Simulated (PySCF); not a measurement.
## Run report: GeClF, EPR calculation

The run: EPR calculation of GeClF, multiplicity 3, SMILES [F][Ge][Cl]. Method and program: UKS B3LYP, IGLO-III on Cl F, def2-TZVP-core on Ge, non-relativistic, mean-field spin-orbit, GIAO (PySCF 2.14.0).

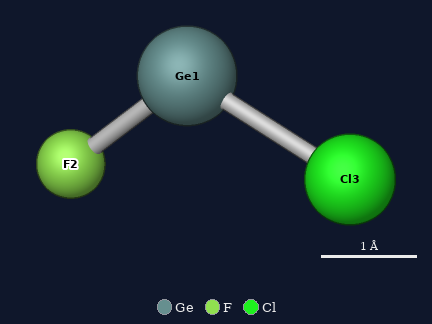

Fig. 1: The input geometry (ball-and-stick view, seen at a tilt; atoms are numbered from 1 in the order of the input). Sticks mark near contacts. Bond lengths as drawn: Cl–Ge 2.17 Å and F–Ge 1.75 Å.

Input:
```
{"job": {"kind": "epr"}, "charge": 0, "multiplicity": 3}
Ge    -0.213186     0.648475     0.022453
F     -1.567321    -0.458689    -0.016286
Cl     1.775032    -0.222169    -0.012793
```

The first line tells a small driver script what to run in PySCF; the rest is the geometry in Å.

Hardware: 1 CPU thread, shared host.

Launched with:
```bash
OMP_NUM_THREADS=1 python <driver script> task.json out
```

Output:
```
UKS, coarse grid
  cycle   1  E = -2637.00184666  |g| = 1.41e+00
  cycle   2  E = -2636.35887547  |g| = 1.67e+00
  cycle   3  E = -2636.99145470  |g| = 7.24e-01
  cycle   4  E = -2637.14443429  |g| = 1.88e-01
  cycle   5  E = -2637.15028711  |g| = 7.12e-02
  cycle   6  E = -2637.15195944  |g| = 2.22e-02
  cycle   7  E = -2637.15219383  |g| = 5.79e-03
  cycle   8  E = -2637.15220873  |g| = 1.12e-03
  cycle   9  E = -2637.15220928  |g| = 6.03e-04
UKS, final grid
  cycle   1  E = -2637.15222959  |g| = 7.94e-04
  cycle   2  E = -2637.15222897  |g| = 1.62e-03
  cycle   3  E = -2637.15222982  |g| = 9.51e-05
  cycle   4  E = -2637.15222982  |g| = 3.39e-05
  cycle   5  E = -2637.15222982  |g| = 1.94e-05
E = -2637.15222982 Eh   <S^2> = 2.0037 (exact 2.0000)
g shifts (ppm)      1          2          3
  rmc          -234       -234       -234
  gc             45         31          2
  oz_so      -28925      -5857       5219
  total      -29114      -6060       4987
hyperfine (MHz)  atom isotope    a_iso     a_fc   dipolar eigenvalues
    0  73Ge    -334.69    -339.84    -38.25      8.31     29.94
    1   19F     145.26     138.81   -189.19    -20.65    209.84
    2  35Cl      11.80       9.56    -34.62    -13.68     48.29
zero-field splitting (cm-1)  D = -5.7345  E = -1.4795  (spin-spin -0.1723, spin-orbit -5.8469)
```

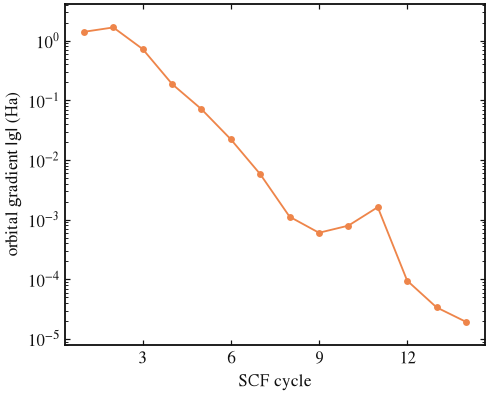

Fig. 2: Convergence of the self-consistent field: orbital gradient |g| against the SCF cycle. All cycles printed in the log are drawn one after another.

Summary:

- outcome: converged
- total energy: −2637.152230 hartree
- ⟨S²⟩: 2.004
- isotropic g: 1.9923
- wall time: 42 s
- peak memory: 0.7 GiB

Hardware: one thread of Arm Neoverse V2. The machine was shared with other jobs.
